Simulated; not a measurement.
# One crystal, many levels of theory: PtSSe/PtSSe (1T multilayer)

Wanted: a ladder of band gaps for PtSSe/PtSSe (1T multilayer), from density functionals to G0W0.

Program: an electronic-structure code. Level of theory: density functionals, hybrids and G0W0, plane waves, PAW. Results are calculated unless marked as measured.

**1. The starting structure**

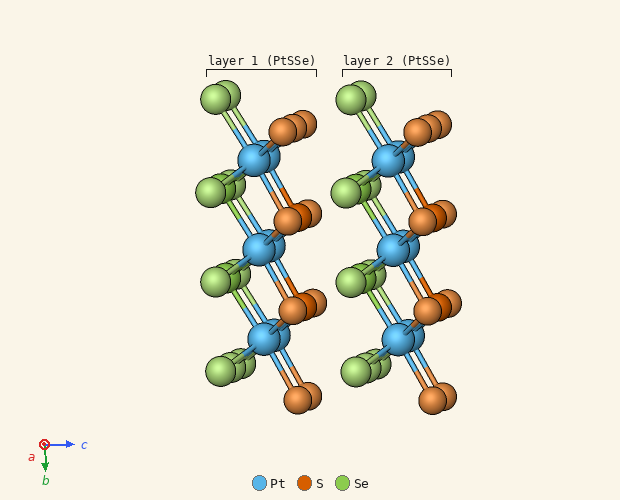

The starting structure, seen from the side, with the c axis across the page (platinum blue, sulfur orange, selenium green). 1×2×1 cells are drawn. Some periodic images of atoms are drawn too.

The cell holds 6 atoms: 2 Pt, 2 S and 2 Se. Its edges and angles: a = 3.621 Å, b = 3.621 Å, c = 37.500 Å, α = 90.0°, β = 90.0°, γ = 120.0°. Regions: layer 1 (PtSSe), 3 atoms (1 Pt, 1 S and 1 Se); layer 2 (PtSSe), 3 atoms (1 Pt, 1 S and 1 Se). Vacuum lies along c.

The structure was relaxed with LDA. The runs that relaxed it are not among those shown. Spin-orbit coupling is left out unless a step names it. The Coulomb interaction is cut off across the vacuum.

The logs state that the PAW files were generated under PBE.

**2. LDA on the 6×6×1 mesh**

Levels along a band path and on the mesh show where this functional puts the band edges.

This step: DFT, LDA, plane waves, PAW; PAW set soft_1.

The input, input.yaml:

```yaml
crystal:
  lattice:
    - [3.6212747988, 0.0, 0.0]
    - [-1.8106373994, 3.1361159698, 0.0]
    - [0.0, 0.0, 37.5]
  atoms:
    - { symbol: Pt, position: [0.0, 0.0, 0.4401259127] }
    - { symbol: S, position: [0.3333333333, 0.6666666667, 0.4712004562] }
    - { symbol: Se, position: [0.6666666667, 0.3333333333, 0.4048897568] }
    - { symbol: Pt, position: [0.0, 0.0, 0.5635511415] }
    - { symbol: S, position: [0.3333333333, 0.6666666667, 0.5951102432] }
    - { symbol: Se, position: [0.6666666667, 0.3333333333, 0.5292651215] }
  periodic: [true, true, false]
kpoints:
  mp_grid: { grid: [6, 6, 1] }
  band_path:
    path:
      - [0, 0, 0]
      - [0.5, 0, 0]
      - [0.3333333333333, 0.3333333333333, 0]
      - [0, 0, 0]
    npoints: 10
hamiltonian:
  xc: lda
  pseudopotentials: { kind: paw, paw: { folder: soft_1 }, xc_functional: pbe }
scf:
  occupations: { method: fermi_dirac, width: 0.02 }
  n_extra_bands: 6
output:
  eigenvalues: true
  write_density: true
  write_potential: true
  elf: true
  volumetric_format: npy
```

The run is started by

```
$ dft run input.yaml --threads 4 --pin off --max-ram 17510MiB --backend cpu --events-out ev --progress --plain --runs-dir out
```

Numbers of over 12 decimals in the logs are rounded to 6 here.

The log of the run:

```text
scf.n_extra_bands = 6 over 40 filled bands (N_el = 80.0): the run solves 46 bands
Engine: dft, aarch64-unknown-linux-gnu
Pseudopotentials: kind: paw
Pseudopotential: Pt, paw, valence charge 18, recommended cutoff 420 eV (normal), soft_1/Pt.paw
Pseudopotential: S, paw, valence charge 6, recommended cutoff 420 eV (normal), soft_1/S.paw
Pseudopotential: Se, paw, valence charge 16, recommended cutoff 420 eV (normal), soft_1/Se.paw
Functional definition: SPW92
  exchange = slater_x
  correlation = pw_c
Crystal: 6 atoms, lattice volume = 425.878 Å³
Basis set: ecut = 420 eV, 8225 PW (Γ)
Bands: 46, of which v1, the nominal top of the filled ones, is band 40 counted from 1 (39 counted from 0)
Symmetry: 6 space group operations
Space group: P3m1 (ITA 156), of the structure as read, at distance tolerance 7.5e-5 Å
k-points: 7 of 36 (time reversal used)
Non-local potential: Pt, projectors of the file, l = 0: 3, l = 1: 2, l = 2: 2, l = 3: 1
Non-local potential: S, projectors of the file, l = 0: 2, l = 1: 2, l = 2: 1
Non-local potential: Se, projectors of the file, l = 0: 2, l = 1: 2, l = 2: 3, l = 3: 1
PAW form: soft (Blöchl's): semilocal exchange-correlation on the pseudo side does not see the compensation charge
PAW frozen core: Pt, regenerated for the run's functional, and the local potential with it (the file was generated under x = pbe(κ = 0.804, μ = 0.219515), c = pbe(β = 0.066725))
PAW frozen core: S, regenerated for the run's functional, and the local potential with it (the file was generated under x = pbe(κ = 0.804, μ = 0.219515), c = pbe(β = 0.066725))
PAW frozen core: Se, regenerated for the run's functional, and the local potential with it (the file was generated under x = pbe(κ = 0.804, μ = 0.219515), c = pbe(β = 0.066725))
PAW one-centre angular grid: Pt, 590 points (default); XC on 64 Gauss nodes
PAW one-centre angular grid: S, 110 points (default); XC on 64 Gauss nodes
PAW one-centre angular grid: Se, 590 points (default); XC on 64 Gauss nodes
Initial density: superposition of atomic densities (neutral atoms: chi_scale 0, normalization atom)
Initial wavefunctions: pseudopotential atomic-orbital guess
Functional: x = slater, c = lda
SCF iter   1: F=—  HF=-37002.617899 eV  |F-HF|=—  |Δ(HF+E_count)|=         —  Δρ=4.66e-2  dr2=1.10e1  ethr=3.10e-3  ⟨swp⟩=16.9  Hψ=2197  notcnv=0
preconditioner: auto → Resta (q_TF=auto, 2.065 Å⁻¹)  ε∞=2.9  [insulator: Δε(μ)=1.215 eV  Ē_g=8.559 eV  σ=0.020 eV  W_gap=1.00  n_scr=54 (ndim 8)  ℏωp=11.9 eV  f_vac=0.717  D(μ)=0.00/eV (n_scr^D=0)  ε∞_Penn≈2.9  vacuum switching on, ρ_ref=5.3e-3 e/Å³]
SCF iter   2: F=—  HF=-37001.350988 eV  |F-HF|=—  |Δ(HF+E_count)|=    1.27e0  Δρ=2.46e-2  dr2=9.59e0  ethr=3.10e-3  ⟨swp⟩=4.6  Hψ=915  notcnv=0  defer=14
preconditioner: auto → LDOS  [insulator: Δε(μ)=0.258 eV  Ē_g=8.632 eV  σ=0.020 eV  W_gap=0.51  n_scr=54 (ndim 8)  ℏωp=11.9 eV  f_vac=0.719  D(μ)=1.44/eV (n_scr^D=8)  ε∞_Penn≈2.9  β→1.0]
SCF iter   3: F=—  HF=-37000.430374 eV  |F-HF|=—  |Δ(HF+E_count)|=   9.21e-1  Δρ=5.85e-3  dr2=1.46e-1  ethr=3.10e-3  ⟨swp⟩=4.0  Hψ=681  notcnv=0  defer=10
SCF iter   4: F=—  HF=-37000.456629 eV  |F-HF|=—  |Δ(HF+E_count)|=   2.63e-2  Δρ=4.25e-3  dr2=4.24e-1  ethr=1.83e-4  ⟨swp⟩=4.6  Hψ=852  notcnv=0  defer=11
SCF iter   5: F=—  HF=-37000.426331 eV  |F-HF|=—  |Δ(HF+E_count)|=   3.03e-2  Δρ=1.61e-3  dr2=9.65e-2  ethr=1.83e-4  ⟨swp⟩=4.0  Hψ=629  notcnv=0  defer=12
SCF iter   6: F=—  HF=-37000.416077 eV  |F-HF|=—  |Δ(HF+E_count)|=   1.03e-2  Δρ=4.13e-4  dr2=3.53e-3  ethr=1.21e-4  ⟨swp⟩=3.3  Hψ=422  notcnv=0  defer=12
SCF iter   7: F=—  HF=-37000.416779 eV  |F-HF|=—  |Δ(HF+E_count)|=   7.02e-4  Δρ=2.45e-4  dr2=1.53e-3  ethr=4.41e-6  ⟨swp⟩=3.0  Hψ=694  notcnv=0  defer=12
SCF iter   8: F=—  HF=-37000.416669 eV  |F-HF|=—  |Δ(HF+E_count)|=   1.10e-4  Δρ=9.55e-5  dr2=3.41e-5  ethr=1.92e-6  ⟨swp⟩=2.3  Hψ=465  notcnv=0  defer=12
SCF iter   9: F=—  HF=-37000.416924 eV  |F-HF|=—  |Δ(HF+E_count)|=   2.55e-4  Δρ=3.81e-5  dr2=1.49e-5  ethr=4.26e-8  ⟨swp⟩=3.4  Hψ=746  notcnv=0  defer=12
SCF iter  10: F=—  HF=-37000.416924 eV  |F-HF|=—  |Δ(HF+E_count)|=   9.04e-8  Δρ=1.87e-5  dr2=5.08e-6  ethr=1.87e-8  ⟨swp⟩=3.1  Hψ=579  notcnv=0  defer=12
SCF iter  11: F=—  HF=-37000.416924 eV  |F-HF|=—  |Δ(HF+E_count)|=   1.17e-7  Δρ=8.47e-6  dr2=3.41e-7  ethr=6.35e-9  ⟨swp⟩=2.7  Hψ=498  notcnv=0  defer=12
SCF iter  12: F=-37000.416924 eV  HF=-37000.416924 eV  |F-HF|=4.81e-9  |Δ(HF+E_count)|=   1.13e-7  Δρ=2.30e-6  dr2=1.53e-8  ethr=1.25e-10  ⟨swp⟩=18.3  Hψ=1222  notcnv=0
SCF 1 converged in 12 iterations: F = -37000.416924 eV  dr2 = 1.53e-8
[...]
NSCF: frozen V_eff on 31 k-points
WARN: The output density's exchange-correlation potential varies sharply where the density is thin. Do not read a vacuum level from v_tot or v_xc, or from such a field of the output density. On a cell that repeats whose density bears no net charge and no dipole along the vacuum's axis use v_es (v_loc + v_h of the components); under efield.dipole_correction with no amplitude use v_es + v_field, which holds any externa [...]
SCF converged after 12 iterations
Free energy (F): -37000.416924 eV
Harris-Foulkes:  -37000.416924 eV  (|F-HF|=4.81e-9)
Internal energy: -37000.416924 eV  (E = F + TS)
E sigma→0 (E₀):  -37000.416924 eV
Entropy (-TS):   -0.000000 eV (-0.000 meV/atom)
Fermi energy:    -5.273000 eV
--- Per-component energies (eV) ---
  E_band       = -2698.734135
  E_kinetic    = 1629.303189
  E_local      = -339729.408265  (includes V_loc(G=0)·N_el)
  E_nonlocal   = -207.229451
  E_hartree    = 168779.017579
  E_xc         = -809.041143
  E_vxc        = -890.686198  (∫ρ·V_xc dr)
  E_paw        = -23659.665279  (= ΣΔE_a)
  E_vpaw       = -1058.752693  (= ΣTr[D̂ρ^β])
  E_aug_tail   = 0.001494  (compensation charges beyond the density's cutoff)
  E_ewald      = 156990.936021
  E_core_change = 5.668931  (= ΣΔE_core)
  E_smearing   = -0.000000  (= −TS)
  E_closure    = -0.000000  (closes the sum)
  Σ components = -37000.416924   (vs F -37000.416924, Δ=0.00e0)
--- Band table (eV; the first three rows and the last of 7) ---
  k-point 0: bands = [... 36 lower, -6.8343, -6.3079, -6.3079, -5.5160, -3.5453, -3.5453, -2.7860, -2.7860, ... 2 higher]
  k-point 1: bands = [... 36 lower, -6.8347, -6.2954, -6.1614, -5.6254, -4.3330, -3.9425, -3.9053, -3.0627, ... 2 higher]
  k-point 2: bands = [... 36 lower, -7.4080, -7.1582, -7.0110, -6.1701, -4.7148, -4.0254, -3.6493, -3.0592, ... 2 higher]
  k-point 6: bands = [... 36 lower, -7.6010, -7.4744, -7.1338, -6.7514, -5.0167, -4.4733, -3.6066, -3.2846, ... 2 higher]
```

Wall time 12 s (4 threads of Arm Neoverse V2, shared host); peak memory 0.93 GiB.

Reading the cycles: dr2 is the Hartree energy of the density residual (eV), the measure of convergence; HF is the Harris–Foulkes estimate of the energy, which meets the free energy F at convergence.

This step gave:

| Quantity | Value |
| --- | --- |
| filled bands | 40 |
| gap | 0.2410 eV |
| valence top at | k = (0.067, 0.067, 0.000) |
| conduction bottom at | K |
| least direct gap | 0.8451 eV |
| cell height | 37.5 Å |
| thickness between outer atoms | 7.133 Å |
| ionisation potential (top face) | 5.765 eV |
| electron affinity (top face) | 5.524 eV |

Over mesh and path the gap is 0.241 eV, from k = (0.067, 0.067, 0.000) to k = (0.333, 0.333, 0.000). The least direct gap found is 0.845 eV, at k = (0.100, 0.100, 0.000). The program's warnings for this run: xc potential rough in thin density.

**3. LDA+SOC on the 6×6×1 mesh**

This run has two-component orbitals with spin-orbit coupling.

This step: DFT, LDA with spin-orbit coupling, plane waves, PAW; PAW set soft_1.

input.yaml, as its differences from that of step 2:

```diff
@@ -17,18 +17,18 @@
     path:
-      - [0, 0, 0]
-      - [0.5, 0, 0]
-      - [0.3333333333333, 0.3333333333333, 0]
-      - [0, 0, 0]
-    npoints: 10
+      - [0.0, 0.0, 0.0]
+      - [0.5, 0.0, 0.0]
+      - [0.3333333333, 0.3333333333, 0.0]
+      - [0.0666666667, 0.0666666667, 0.0]
+      - [0.1, 0.1, 0.0]
+    npoints: 1
 hamiltonian:
   xc: lda
-  pseudopotentials: { kind: paw, paw: { folder: soft_1 }, xc_functional: pbe }
+  pseudopotentials: { kind: paw_fr, paw: { folder: soft_1 }, xc_functional: pbe }
 scf:
   occupations: { method: fermi_dirac, width: 0.02 }
-  n_extra_bands: 6
+  n_extra_bands: 12
+magnetization:
+  noncollinear: true
+  spin_orbit: true
 output:
   eigenvalues: true
-  write_density: true
-  write_potential: true
-  elf: true
-  volumetric_format: npy
```

The log of the run:

```text
[...]
non-collinear run that drives no moment, with spin-orbit: no starting moment large enough to seed its density (crystal.atoms[].spin), no starting occupations that ask for one, no magnetisation constraint and no magnetic field, so the semilocal B_xc is pinned to zero
Crystal: 6 atoms, lattice volume = 425.878 Å³
Basis set: ecut = 420 eV, 8225 PW (Γ)
Bands: 92, of which v1, the nominal top of the filled ones, is band 80 counted from 1 (79 counted from 0)
Symmetry: 6 space group operations + 6 with time reversal
[...]
k-points: 7 of 36 (time reversal used)
Projection manifold: j_resolved (fully-relativistic pseudo-atomic orbitals)
[...]
SCF iter   1: F=—  HF=-37069.809294 eV  |F-HF|=—  |Δ(HF+E_count)|=         —  Δρ=4.81e-2  dr2=1.21e1  dr2_m=0.00e0 (ungated)  ethr=3.10e-3  |M|=0.00e0 ∫|m|=0.00e0 μB  |m|>n=0.0e0 m-floor=0.0e0 τ_xc=0.0e0  β_m=0.30  ⟨swp⟩=16.9  Hψ=4822  notcnv=0
[...]
site 3: m = (+0.0000, +0.0000, +0.0000) μB, |m| = 0.0000 μB  (R = 0.99 Å)
  site 4: m = (+0.0000, +0.0000, +0.0000) μB, |m| = 0.0000 μB  (R = 0.99 Å)
  site 5: m = (+0.0000, +0.0000, +0.0000) μB, |m| = 0.0000 μB  (R = 1.01 Å)
Free energy (F): -37067.368986 eV
[...]
Internal energy: -37067.368986 eV  (E = F + TS)
E sigma→0 (E₀):  -37067.368986 eV
Entropy (-TS):   -0.000000 eV (-0.000 meV/atom)
Fermi energy:    -5.260422 eV
[...]
--- Band table (eV; the first three rows and the last of 7) ---
  k-point 0: bands = [... 76 lower, -6.1473, -6.1473, -5.5030, -5.5030, -3.6148, -3.6148, -3.4672, -3.4672, ... 8 higher]
  k-point 1: bands = [... 76 lower, -6.1460, -6.0667, -5.5978, -5.5918, -4.3749, -4.3001, -3.9690, -3.9557, ... 8 higher]
  k-point 2: bands = [... 76 lower, -6.9723, -6.8680, -6.1750, -6.0812, -4.7061, -4.6701, -4.0174, -4.0128, ... 8 higher]
  k-point 6: bands = [... 76 lower, -7.1951, -7.0498, -6.8407, -6.6454, -5.0180, -4.9593, -4.5312, -4.3564, ... 8 higher]
  ° read free of the cell's end (the report's vacuum.weakly_bound_levels)
[key lines of the parts left out:]
SCF converged after 15 iterations
Magnetization: |M| = 0.0000 μB,  M = (+0.0000, +0.0000, +0.0000) μB
```

The job ended after 51 s (4 threads; peak memory 2.7 GiB).

This step gave:

| Property | Result |
| --- | --- |
| gap | 0.2177 eV |
| valence top at | k = (0.067, 0.067, 0.000) |
| conduction bottom at | K |
| least direct gap | 0.7752 eV |
| cell height | 37.5 Å |
| thickness between outer atoms | 7.133 Å |
| ionisation potential (top face) | 5.742 eV |
| electron affinity (top face) | 5.524 eV |

Over mesh and listed points the gap is 0.218 eV, from k = (0.067, 0.067, 0.000) to k = (0.333, 0.333, 0.000). The least direct gap found is 0.775 eV, at k = (0.100, 0.100, 0.000). LDA+SOC against LDA: 0.218 − 0.241 = −0.023 eV, with the same mesh, set of files (read in its fully relativistic form for the spin-orbit run) and cutoff, and both edges at the same k points. The spin-orbit run sees mesh and listed points alone, so its gap is an upper bound: the coupling can move an edge off these points, the more so as this crystal has no centre of inversion, and the change over the zone, its sign included where it is small, is not known.

**4. HSE06 on the 6×6×1 mesh**

HSE06 mixes in a quarter of exact exchange at short range.

This step: DFT, HSE06, plane waves, PAW; PAW set soft_1.

input.yaml, as its differences from that of step 3:

```diff
@@ -24,10 +24,7 @@
 hamiltonian:
-  xc: lda
-  pseudopotentials: { kind: paw_fr, paw: { folder: soft_1 }, xc_functional: pbe }
+  xc: hse06
+  pseudopotentials: { kind: paw, paw: { folder: soft_1 } }
 scf:
-  occupations: { method: fermi_dirac, width: 0.02 }
-  n_extra_bands: 12
-magnetization:
-  noncollinear: true
-  spin_orbit: true
+  occupations: { method: fixed }
+  n_extra_bands: 6
 output:
```

The log of the run:

```text
[...]
davidson cushion auto → on  (no smearing: the cushion is to keep the highest requested band from converging to the state above it; pin scf.eigensolver.cushion to override)
Crystal: 6 atoms, lattice volume = 425.878 Å³
Basis set: ecut = 420 eV, 8225 PW (Γ)
Bands: 46, of which v1, the nominal top of the filled ones, is band 40 counted from 1 (39 counted from 0)
Symmetry: 6 space group operations
[...]
k-points: 7 of 36 (time reversal used)
[...]
k-point 0: bands = [... 36 lower, -7.1731, -6.5447, -6.5447, -5.5725, -3.1723, -3.1723, -2.2529, -2.2529, ... 2 higher]
  k-point 1: bands = [... 36 lower, -7.2865, -6.6218, -6.5145, -5.8058, -3.9982, -3.5565, -3.4458, -2.5187, ... 2 higher]
  k-point 2: bands = [... 36 lower, -8.0415, -7.6857, -7.4966, -6.4727, -4.3263, -3.6239, -3.1169, -2.4925, ... 2 higher]
  k-point 6: bands = [... 36 lower, -8.4403, -8.3041, -7.7816, -7.4122, -4.6413, -3.9864, -3.0656, -2.7021, ... 2 higher]
  the weakly bound empty levels are not read free of the cell's end (exact_exchange)
[key lines of the parts left out:]
Free energy (F): -37802.058570 eV
Fermi energy:    -5.572547 eV
```

Elapsed: 3.1 min, on 4 threads; peak memory 7.1 GiB.

Numbers from this step:

```
gap                             : 0.7705 eV
valence top at                  : k = (0.067, 0.067, 0.000)
conduction bottom at            : K
least direct gap                : 1.390 eV
ionisation potential (top face) : 6.021 eV
electron affinity (top face)    : 5.250 eV
exact-exchange fraction         : 0.25
```

Over mesh and listed points the gap is 0.771 eV, from k = (0.067, 0.067, 0.000) to k = (0.333, 0.333, 0.000). The least direct gap found is 1.390 eV, at k = (0.100, 0.100, 0.000). On the 6×6×1 mesh alone the same run gives 0.931 eV, so that mesh misses an edge of HSE06: 0.931 − 0.771 = +0.160 eV. HSE06 against LDA: 0.771 − 0.241 = +0.530 eV. The runs also differ in occupations, so how much of this comes from the functional alone is not known. The program's warnings for this run: metallic iterate.

**5. G0W0@LDA, 6×6×1 mesh, 506 empty bands, screening to 65 eV, PAW set soft_1 files**

G0W0 replaces the xc potential by a self-energy built once from the orbitals of the start. Levels are corrected in the window of bands that the input names, at points of the mesh.

This step: G0W0 on LDA, plane waves, PAW; PAW set soft_1.

input.yaml, as its differences from that of step 4:

```diff
@@ -15,17 +15,13 @@
   mp_grid: { grid: [6, 6, 1] }
-  band_path:
-    path:
-      - [0.0, 0.0, 0.0]
-      - [0.5, 0.0, 0.0]
-      - [0.3333333333, 0.3333333333, 0.0]
-      - [0.0666666667, 0.0666666667, 0.0]
-      - [0.1, 0.1, 0.0]
-    npoints: 1
 hamiltonian:
-  xc: hse06
-  pseudopotentials: { kind: paw, paw: { folder: soft_1 } }
+  xc: lda
+  pseudopotentials: { kind: paw, paw: { folder: soft_1 }, xc_functional: pbe }
 scf:
   occupations: { method: fixed }
-  n_extra_bands: 6
-output:
-  eigenvalues: true
+  convergence: { dr2_threshold: 1.0e-10 }
+gw:
+  n_empty_bands: 506
+  ecut_chi: 65.0
+  qp_bands: [v2, c2]
+  qp_kpoints: band_edges
+  screening: { model: contour_deformation }
```

The log of the run:

```text
[...]
Crystal: 6 atoms, lattice volume = 425.878 Å³
Basis set: ecut = 420 eV, 8225 PW (Γ)
Bands: 48, of which v1, the nominal top of the filled ones, is band 40 counted from 1 (39 counted from 0)
Symmetry: 6 space group operations
[...]
k-points: 7 of 36 (time reversal used)
[...]
1    42     -3.9426   -16.4992    -2.8281   -20.0285  0.7102    -3.2198    -3.2413  root
[...]
6    39     -7.1339   -24.3241     3.1262   -21.2572  0.7011    -7.0746    -7.0744  root
     6    40     -6.7514   -24.6133     3.3051   -21.3385  0.6881    -6.7212    -6.7211  root
     6    41     -5.0167   -16.9132    -2.8407   -20.4589  0.7228    -4.2910    -4.3118  root
     6    42     -4.4734   -17.3805    -2.9820   -21.1222  0.7192    -3.6846    -3.7136  root
[key lines of the parts left out:]
SCF converged after 18 iterations
Free energy (F): -37000.416924 eV
Fermi energy:    -5.516035 eV
```

Run time: 11 min. Hardware: 4 threads; peak memory 6.1 GiB; 41 min of CPU time.

This step gave:

```
bands summed                                    : 546
plane waves in the screening matrix             : 535
G0W0 gap over the corrected points              : 1.042 eV
k of the valence top                            : 0, 0, 0
k of the conduction bottom                      : 0.3333, 0.3333, 0
starting gap on the mesh                        : 0.4993 eV
Z at the valence top                            : 0.7247
Z at the conduction bottom                      : 0.7228
least direct G0W0 gap over the corrected points : 1.768 eV
```

Over 6 of 7 irreducible mesh points the G0W0 gap is 1.042 eV, from k = Γ to k = (0.333, 0.333, 0.000). The LDA gap of this run on the mesh is 0.499 eV. The two states that bound the G0W0 gap lie that far apart at the start, so the correction of the gap is 1.042 − 0.499 = +0.543 eV. The program's warnings for this run: metallic iterate.

(Continued in part 2 of 2.)

[Paths, hosts, dates, memory and timing lines, banners, echoed tables and standing remarks are left out of the program output.]

[Logs are printed without paths, hosts, clocks, repeated set-up lines and the standing remarks that a program may print on its own settings, such as how far it seeks lower states.]

[Runs of the session that timed out or met a known fault of the program may be left out.]

[Cells called generated may have been cut or substituted from an entry of the Crystallography Open Database or the Materials Project.]

[Hosts, paths, dates, database ids (printed as entryN), source tags and the programs' standing remarks are cut or masked in the printed files.]
